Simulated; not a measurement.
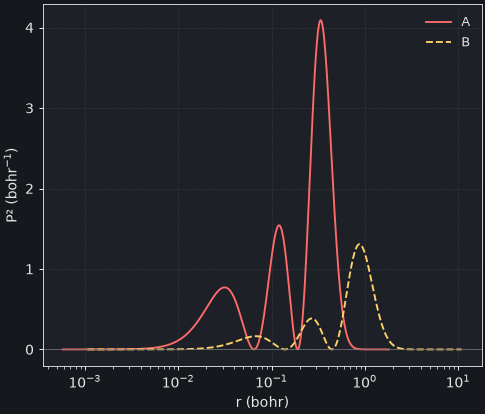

Two nuclei with the same 47 electrons, [Kr] 4d10 5s1 (high spin), were computed: Ag; Fr⁴⁰⁺. Method: scalar-relativistic Kohn-Sham, BLYP, spin-polarised, spherical densities, finite nucleus; computed with the in-house radial solver.

The plot shows P² of the 4p down orbital in both runs (large components where relativistic).

### Which curve belongs to which run?

A is Fr⁴⁰⁺ (⟨r⟩ = 0.346 bohr, eigenvalue −2354 eV); B is Ag (⟨r⟩ = 1.00 bohr, eigenvalue −58.4 eV). The larger nuclear charge pulls the orbital in.

Of two timed runs behind this, the shorter took 0.22 s of wall time and the longer 0.26 s, on one thread (processor not recorded).
